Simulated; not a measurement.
**GaSe (GaSe-type monolayer): the G0W0 gap against the k mesh**

Aim: the G0W0 gap of GaSe (GaSe-type monolayer) on a series of meshes, at fixed bands and cutoff.

Calculated with an electronic-structure code; G0W0 on PBE, plane waves, PAW.

## (1) Starting point

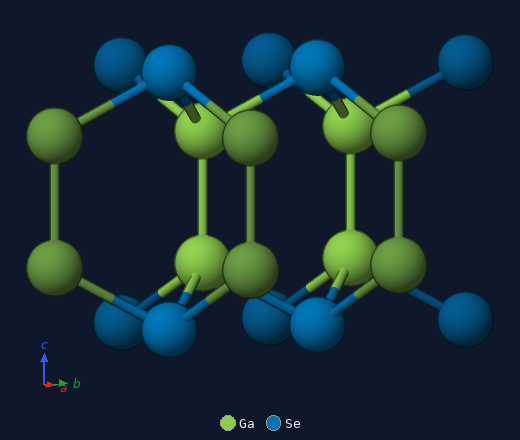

The cell as given, from the side, with the c axis up (gallium green, selenium blue). 1×2×1 cells are drawn. Some periodic images of atoms are drawn too.

The cell holds 4 atoms: 2 Ga and 2 Se. Cell: a = 3.817 Å, b = 3.817 Å, c = 32.800 Å, α = 90.0°, β = 90.0°, γ = 120.0°. Vacuum lies along c.

The structure was relaxed with PBE. The runs that relaxed it are not among those shown. The default PAW set here is soft_1. Its files were made with PBE. The Coulomb interaction is cut off across the vacuum.

## (2) The 3×3×1 mesh

Now the one-shot GW correction: screening in the RPA, then the self-energy of the levels asked for.

Input file input.yaml:

```yaml
crystal:
  lattice:
    - [3.8169664597, 0.0, 0.0]
    - [-1.9084832298, 3.3055899195, 0.0]
    - [0.0, 0.0, 32.8]
  atoms:
    - { symbol: Ga, position: [0.3333333333, 0.6666666667, 0.537629852] }
    - { symbol: Ga, position: [0.3333333333, 0.6666666667, 0.462370148] }
    - { symbol: Se, position: [0.6666666667, 0.3333333333, 0.5733287858] }
    - { symbol: Se, position: [0.6666666667, 0.3333333333, 0.4266712142] }
  periodic: [true, true, false]
kpoints:
  mp_grid: { grid: [3, 3, 1] }
hamiltonian:
  xc: pbe
  pseudopotentials: { kind: paw, paw: { folder: "./paw" } }
scf:
  occupations: { method: fixed }
gw:
  n_empty_bands: 503
  ecut_chi: 66.0
  qp_bands: [v2, c2]
  qp_kpoints: band_edges
  screening: { model: contour_deformation }
```

On the command line:

```console
$ dft run input.yaml --threads 3 --pin off --max-ram 92160MiB --backend cuda --events-out ev --progress --plain --runs-dir out --devices 1 --max-vram 13GiB
```

Numbers of over 12 decimals in the logs are rounded to 6 here.

What it wrote:

```text
GPUs: using 1 of 1 available (devices: 1).
Engine: dft, x86_64-unknown-linux-gnu
Pseudopotentials: kind: paw
Pseudopotential: Ga, paw, valence charge 13, recommended cutoff 420 eV (normal), <dir>
Pseudopotential: Se, paw, valence charge 16, recommended cutoff 420 eV (normal), <dir>
Functional definition: PBE
  parameter kappa = 0.804
  parameter beta = 0.066725
  exchange = pbe_x(kappa = kappa, mu = beta*pi^2/3)
  correlation = pbe_c(beta = beta)
device memory: the entry about to start is reckoned to put 3.8 GiB on a device that reports 58.6 GiB free (of which the cap on the GPU budget leaves the run 13.0 GiB)
GPU FFT provider: cuFFT
GPU libraries: cuBLAS 13.8.2, cuFFT 12.4.0, cuSOLVER 12.3.4
Crystal: 4 atoms, lattice volume = 413.848 Å³
Basis set: ecut = 420 eV, 8089 PW (Γ)
Bands: 35, of which v1, the nominal top of the filled ones, is band 29 counted from 1 (28 counted from 0)
Symmetry: 12 space group operations
Space group: P-6m2 (ITA 187), of the structure as read, at distance tolerance 7.5e-5 Å
k-points: 3 of 9 (time reversal used)
Non-local potential: Ga, projectors of the file, l = 0: 2, l = 1: 2, l = 2: 3, l = 3: 1
Non-local potential: Se, projectors of the file, l = 0: 2, l = 1: 2, l = 2: 3, l = 3: 1
PAW form: soft (Blöchl's): semilocal exchange-correlation on the pseudo side does not see the compensation charge
PAW one-centre angular grid: Ga, 590 points (default); XC on 64 Gauss nodes
PAW one-centre angular grid: Se, 590 points (default); XC on 64 Gauss nodes
Initial density: superposition of atomic densities (neutral atoms: chi_scale 0, normalization atom)
Initial wavefunctions: pseudopotential atomic-orbital guess
GPU buffer pool allocated for 164025 grid points (all kernels)
GPU transforms: local potential and band sums: pruned to the plane-wave sphere, on 25×25×225
Functional: x = pbe(κ = 0.804, μ = 0.219515), c = pbe(β = 0.066725)
iter 1 solved again at ethr=2.28e-3 eV; its pass at ethr=3.10e-3 eV (dr2=1.32e0 eV) is discarded
SCF iter   1: F=—  HF=-18506.435010 eV  |F-HF|=—  |Δ(HF+E_count)|=         —  Δρ=1.76e-2  dr2=1.32e0  ethr=2.28e-3  ⟨swp⟩=1.0  Hψ=542  notcnv=0  defer=12
preconditioner: auto → Resta (q_TF=auto, 1.966 Å⁻¹)  ε∞=1.6  [insulator: Δε(μ)=2.003 eV  Ē_g=14.116 eV  n_scr=50 (ndim 8)  ℏωp=11.3 eV  f_vac=0.738  ε∞_Penn≈1.6  vacuum switching on, ρ_ref=1.4e-2 e/Å³]
SCF iter   2: F=—  HF=-18506.191561 eV  |F-HF|=—  |Δ(HF+E_count)|=   2.43e-1  Δρ=9.55e-3  dr2=3.39e-1  ethr=2.28e-3  ⟨swp⟩=3.7  Hψ=173  notcnv=0  defer=12
SCF iter   3: F=—  HF=-18506.182734 eV  |F-HF|=—  |Δ(HF+E_count)|=   8.83e-3  Δρ=4.37e-3  dr2=1.44e-1  ethr=5.84e-4  ⟨swp⟩=4.0  Hψ=201  notcnv=0  defer=12
SCF iter   4: F=—  HF=-18506.167287 eV  |F-HF|=—  |Δ(HF+E_count)|=   1.54e-2  Δρ=1.07e-3  dr2=6.42e-3  ethr=2.48e-4  ⟨swp⟩=3.0  Hψ=152  notcnv=0  defer=12
SCF iter   5: F=—  HF=-18506.166898 eV  |F-HF|=—  |Δ(HF+E_count)|=   3.88e-4  Δρ=3.06e-4  dr2=3.09e-4  ethr=1.11e-5  ⟨swp⟩=3.0  Hψ=184  notcnv=0  defer=12
SCF iter   6: F=—  HF=-18506.167010 eV  |F-HF|=—  |Δ(HF+E_count)|=   1.12e-4  Δρ=9.80e-5  dr2=2.44e-5  ethr=5.34e-7  ⟨swp⟩=2.7  Hψ=203  notcnv=0  defer=12
SCF iter   7: F=—  HF=-18506.167030 eV  |F-HF|=—  |Δ(HF+E_count)|=   1.97e-5  Δρ=3.74e-5  dr2=4.99e-6  ethr=4.22e-8  ⟨swp⟩=2.7  Hψ=218  notcnv=0  defer=12
SCF iter   8: F=—  HF=-18506.167037 eV  |F-HF|=—  |Δ(HF+E_count)|=   7.33e-6  Δρ=1.03e-5  dr2=4.09e-7  ethr=8.60e-9  ⟨swp⟩=2.3  Hψ=171  notcnv=0  defer=12
SCF iter   9: F=-18506.167038 eV  HF=-18506.167038 eV  |F-HF|=3.73e-9  |Δ(HF+E_count)|=   6.85e-7  Δρ=2.04e-6  dr2=1.82e-8  ethr=1.72e-10  ⟨swp⟩=15.0  Hψ=556  notcnv=0
SCF 1 converged in 9 iterations: F = -18506.167038 eV  dr2 = 1.82e-8
[...]
device memory: the entry about to start is reckoned to put 5.2 GiB (of the 5.2 GiB reckoned in all, the device holds 0.1 GiB already) on a device that reports 58.6 GiB free (of which the cap on the GPU budget leaves the run 12.9 GiB)
NSCF: frozen V_eff on 3 k-points
[...]
device memory: the entry about to start is reckoned to put 8.2 GiB on a device that reports 53.7 GiB free (of which the cap on the GPU budget leaves the run 13.0 GiB)
NSCF: frozen V_eff on 3 k-points
G₀W₀ screening: q 1/3
[... further progress lines ...]
device memory: the entry about to start is reckoned to put 1.2 GiB on a device that reports 41.2 GiB free (of which the cap on the GPU budget leaves the run 13.0 GiB)
NSCF: frozen V_eff on 1 k-points
SCF converged after 9 iterations
Free energy (F): -18506.167038 eV
Harris-Foulkes:  -18506.167038 eV  (|F-HF|=3.73e-9)
Internal energy: -18506.167038 eV  (E = F + TS)
E sigma→0 (E₀):  -18506.167038 eV
Fermi energy:    -5.821580 eV
--- Per-component energies (eV) ---
  E_band       = -1640.817551
  E_kinetic    = 444.262303
  E_local      = -150484.047456  (includes V_loc(G=0)·N_el)
  E_nonlocal   = -895.810055
  E_hartree    = 75387.128991
  E_xc         = -296.187081
  E_vxc        = -291.629897  (∫ρ·V_xc dr)
  E_paw        = -8241.791573  (= ΣΔE_a)
  E_vpaw       = -1187.844272  (= ΣTr[D̂ρ^β])
  E_aug_tail   = -0.001176  (compensation charges beyond the density's cutoff)
  E_ewald      = 65580.279007
  E_smearing   = -0.000000  (= −TS)
  E_closure    = -0.000000  (closes the sum)
  Σ components = -18506.167038   (vs F -18506.167038, Δ=0.00e0)
--- Band table (eV) ---
  k-point 0: bands = [... 25 lower, -6.3359, -6.2098, -6.2098, -5.8216, -3.9303, -2.9332, -1.0892 (-1.0892°), -1.0892 (-1.0892°), ... 2 higher]
  k-point 1: bands = [... 25 lower, -7.6596, -7.3530, -7.1253, -6.2743, -3.2864, -3.1337, -0.9368, -0.8401, ... 2 higher]
  k-point 2: bands = [... 25 lower, -9.0702, -7.7842, -7.2456, -7.0923, -3.0979, -2.4919, -1.0941, -0.2038, ... 2 higher]
  ° read free of the cell's end (the report's vacuum.weakly_bound_levels)
--- G₀W₀: contour deformation, 6 samples at zero and on the imaginary axis and 1 off it, 9 q-points, 503 empty bands' worth ---
  eigenvalues of the whole cell's RPA ε∞ on this k-mesh (on a slab, of 1 + 4πα/V) = 1.2013, 4.1346, 4.1346; static W/v taken at q = 0 is 0.421852
  gw.qp_kpoints: band_edges: 2 of 3 stored k-points solved, in 1 pass; an edge of the gap read off the rows below is read off those points alone
    valence top: of the k-points left out ik 2 came nearest to being solved in a further pass, in band 29 (counted from 1, as in the quasiparticle table): it holds the edge there only if its correction is more favourable than any solved in that band by at least 1.271 eV; those differ by 0.095 eV
    conduction bottom: of the k-points left out ik 2 came nearest to being solved in a further pass, in band 30 (counted from 1, as in the quasiparticle table): it holds the edge there only if its correction is more favourable than any solved in that band by at least 0.607 eV; those differ by 0.226 eV
    ik  band        ε_KS         Σx   Σc(E_QP)       V_xc       Z   E_QP_lin       E_QP  E_QP is
     0    28     -6.2098   -18.5870     2.2202   -15.8924  0.7286    -6.6908    -6.6843  root
     0    29     -5.8216   -15.1823     1.3156   -13.5408  0.7418    -6.1500    -6.1476  root
     0    30     -3.9303    -9.9356    -3.4782   -13.8952  0.7542    -3.4434    -3.4489  root
     0    31     -2.9332    -8.4059    -4.0496   -12.9825  0.7480    -2.3961    -2.4062  root
     1    28     -7.1253   -17.9287     2.3869   -15.0160  0.7194    -7.6605    -7.6510  root
     1    29     -6.2743   -15.8682     1.6238   -13.8232  0.7358    -6.7001    -6.6955  root
     1    30     -3.2864    -7.2407    -3.6250   -11.1215  0.7575    -3.0290    -3.0306  root
     1    31     -3.1337    -9.7863    -3.5917   -13.8877  0.7486    -2.6173    -2.6241  root
```

Wall time 22 s (1 × NVIDIA H100 80GB HBM3 (shared by 6 runs) with 3 threads of AMD EPYC 7R13 (Zen 3), shared host); peak memory 1.6 GiB.

Numbers from this step:

- bands summed: 532
- plane waves in the screening matrix: 541
- q-points in the mesh: 9
- G0W0 gap on the mesh: 2.699 eV
- k of the valence top: 0, 0, 0
- k of the conduction bottom: 0, 0, 0
- starting gap on the mesh: 1.891 eV
- Z at the valence top: 0.7418
- Z at the conduction bottom: 0.7542
- least direct G0W0 gap on the computed points: 2.699 eV

The gap on the mesh goes from 1.89 eV to 2.70 eV, a correction of +0.81 eV. Between the two edge states, bare exchange in place of the xc potential would open the gap by 5.60 eV, and correlation takes back 4.79 eV.

## (3) The 6×6×1 mesh

Only the mesh changes. It samples the long-range screening, which converges on its own terms.

input.yaml, as its differences from that of step 2:

```diff
@@ -12,3 +12,3 @@
 kpoints:
-  mp_grid: { grid: [3, 3, 1] }
+  mp_grid: { grid: [6, 6, 1] }
 hamiltonian:
```

What it wrote:

```text
GPUs: using 1 of 1 available (devices: 1).
[...]
GPU FFT provider: cuFFT
GPU libraries: cuBLAS 13.8.2, cuFFT 12.4.0, cuSOLVER 12.3.4
Crystal: 4 atoms, lattice volume = 413.848 Å³
Basis set: ecut = 420 eV, 8089 PW (Γ)
Bands: 35, of which v1, the nominal top of the filled ones, is band 29 counted from 1 (28 counted from 0)
[... 1 set-up line as in the run before ...]
[...]
k-points: 7 of 36 (time reversal used)
[...]
GPU buffer pool allocated for 164025 grid points (all kernels)
[...]
SCF iter   9: F=-18506.589796 eV  HF=-18506.589796 eV  |F-HF|=3.15e-9  |Δ(HF+E_count)|=   3.32e-7  Δρ=1.46e-6  dr2=1.38e-8  ethr=1.72e-10  ⟨swp⟩=16.0  Hψ=1294  notcnv=0
SCF 1 converged in 9 iterations: F = -18506.589796 eV  dr2 = 1.38e-8
[...]
NSCF: frozen V_eff on 7 k-points
[...]
G₀W₀ screening: q 1/7
[... further progress lines ...]
SCF converged after 9 iterations
[...]
0    28     -6.3190   -18.1761     1.6869   -15.8879  0.7491    -6.9283    -6.9202  root
     0    29     -5.8983   -15.6251     1.3591   -13.5841  0.7532    -6.5907    -6.5802  root
     0    30     -4.0012   -10.2030    -3.0053   -13.9332  0.7772    -3.2669    -3.2763  root
     0    31     -2.9970    -8.7984    -3.5105   -13.0009  0.7764    -2.2936    -2.3049  root
     1    28     -6.6657   -17.9255     1.7785   -15.5146  0.7457    -7.3078    -7.2981  root
     1    29     -5.8133   -15.9913     1.3806   -13.9332  0.7537    -6.5009    -6.4908  root
     1    30     -2.9318   -10.7245    -3.2644   -14.7983  0.7648    -2.1078    -2.1224  root
     1    31     -2.5360    -7.6056    -3.5850   -11.7746  0.7717    -1.9447    -1.9520  root
[...]
6    28     -7.3160   -15.4483     1.6424   -13.0652  0.7452    -8.0713    -8.0567  root
     6    29     -7.1789   -17.1342     2.2363   -14.1855  0.7237    -7.9086    -7.8913  root
     6    30     -3.1701    -6.9442    -3.2029   -10.4929  0.7759    -2.8220    -2.8243  root
     6    31     -2.5650   -10.1489    -3.4790   -14.4541  0.7613    -1.7226    -1.7389  root
[key lines of the parts left out:]
Free energy (F): -18506.589796 eV
Fermi energy:    -5.813301 eV
```

Wall time 38 s (1 × NVIDIA H100 80GB HBM3 (shared by 6 runs) with 3 threads); peak memory 2.1 GiB.

This step gave:

| Quantity | Value |
| --- | --- |
| bands summed | 532 |
| plane waves in the screening matrix | 541 |
| q-points in the mesh | 36 |
| G0W0 gap on the mesh | 3.215 eV |
| k of the valence top | 0, 0.1667, 0 |
| k of the conduction bottom | 0, 0, 0 |
| starting gap on the mesh | 1.812 eV |
| Z at the valence top | 0.7537 |
| Z at the conduction bottom | 0.7772 |
| least direct G0W0 gap on the computed points | 3.304 eV |

Against the run with 3×3×1 mesh, 503 empty bands, screening to 66 eV, the gap moves by +0.52 eV, while the start moved by −0.08 eV. A band edge is found at another k point on this mesh.

## (4) The 9×9×1 mesh

input.yaml, as its differences from that of step 3:

```diff
@@ -12,3 +12,3 @@
 kpoints:
-  mp_grid: { grid: [6, 6, 1] }
+  mp_grid: { grid: [9, 9, 1] }
 hamiltonian:
```

What it wrote:

```text
GPUs: using 1 of 1 available (devices: 1).
[...]
GPU FFT provider: cuFFT
GPU libraries: cuBLAS 13.8.2, cuFFT 12.4.0, cuSOLVER 12.3.4
Crystal: 4 atoms, lattice volume = 413.848 Å³
Basis set: ecut = 420 eV, 8089 PW (Γ)
Bands: 35, of which v1, the nominal top of the filled ones, is band 29 counted from 1 (28 counted from 0)
[... 1 set-up line as in the run before ...]
[...]
k-points: 12 of 81 (time reversal used)
[...]
1    31     -2.4079    -8.8380    -3.5752   -13.1348  0.7736    -1.6756    -1.6864  root
[...]
11    28     -7.3189   -15.4565     1.6186   -13.0661  0.7487    -8.1055    -8.0906  root
    11    29     -7.1830   -17.1418     2.2155   -14.1868  0.7271    -7.9401    -7.9225  root
    11    30     -3.1728    -6.9493    -3.1726   -10.4932  0.7802    -2.7991    -2.8015  root
    11    31     -2.5681   -10.1361    -3.4592   -14.4556  0.7647    -1.6917    -1.7079  root
[key lines of the parts left out:]
SCF converged after 9 iterations
Free energy (F): -18506.600176 eV
Fermi energy:    -5.804122 eV
```

It took 72 s on 1 × NVIDIA H100 80GB HBM3 (shared by 6 runs) with 3 threads; peak memory 2.7 GiB; 1.8 min of CPU time.

This step gave:

```yaml
bands_summed: 532
plane_waves_in_the_screening_matrix: 541
g0w0_gap_on_the_mesh: 3.268 eV
k_of_the_valence_top: 0, 0.1111, 0
k_of_the_conduction_bottom: 0, 0, 0
starting_gap_on_the_mesh: 1.800 eV
least_direct_g0w0_gap_on_the_computed_points: 3.370 eV
```

Against the run with 6×6×1 mesh, 503 empty bands, screening to 66 eV, the gap moves by +0.05 eV. A band edge is found at another k point on this mesh.

## (5) The meshes together

Times are wall times on 1 × NVIDIA H100 80GB HBM3 (shared by 6 runs) with 3 threads of AMD EPYC 7R13 (Zen 3), shared host. The host was busy with other work, so they are no guide to cost.

```
 mesh  points  irreducible  start (eV)  G0W0 (eV)  shift (eV)  mean of 1 + 4πα/V (set by the cell height)  time
3×3×1       9            3       1.891      2.699      +0.807                                        3.16  22 s
6×6×1      36            7       1.812      3.215      +1.402                                        2.28  38 s
9×9×1      81           12       1.800      3.268      +1.468                                        2.17  72 s
```

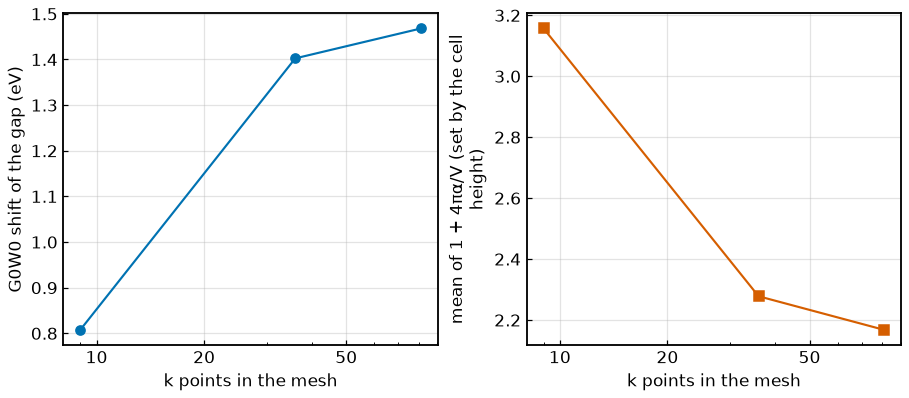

Shift and screening against the mesh.

## (6) What came out

```
3×3×1    : 2.699 eV (shift +0.807)
6×6×1    : 3.215 eV (shift +1.402)
9×9×1    : 3.268 eV (shift +1.468)
settings : PBE start, 503 empty bands, 66 eV
```

In words: The shift is +0.81 eV on 3×3×1 and +1.47 eV on 9×9×1. On 9×9×1 the edges lie at (0.000, 0.111, 0.000) and Γ, on 6×6×1 at (0.000, 0.167, 0.000) and Γ, so these two shifts belong to different pairs of states. The mean of 1 + 4πα/V (set by the cell height) ranges from 2.17 to 3.16 and ends at 2.17; the coarsest mesh overstates it. The starting gap changes too, by 0.09 eV, since the meshes hold different points and converge the density differently. From 9 to 81 points the time grows 3.3-fold. Bands and cutoff are modest here, so the values stand off the basis limit. The mesh in the plane is coarse for a sheet; gap and any exciton binding can still move on denser ones. The many-body steps are scalar-relativistic: spin-orbit coupling is not in them.

[Paths, hosts, dates, memory and timing lines, banners, echoed tables and standing remarks are left out of the program output.]

[Logs are printed without paths, hosts, clocks, repeated set-up lines and the standing remarks that a program may print on its own settings, such as how far it seeks lower states.]

[Runs of the session that timed out or met a known fault of the program may be left out.]

[Cells called generated may have been cut or substituted from an entry of the Crystallography Open Database or the Materials Project.]

[Hosts, paths, dates, database ids (printed as entryN), source tags and the programs' standing remarks are cut or masked in the printed files.]
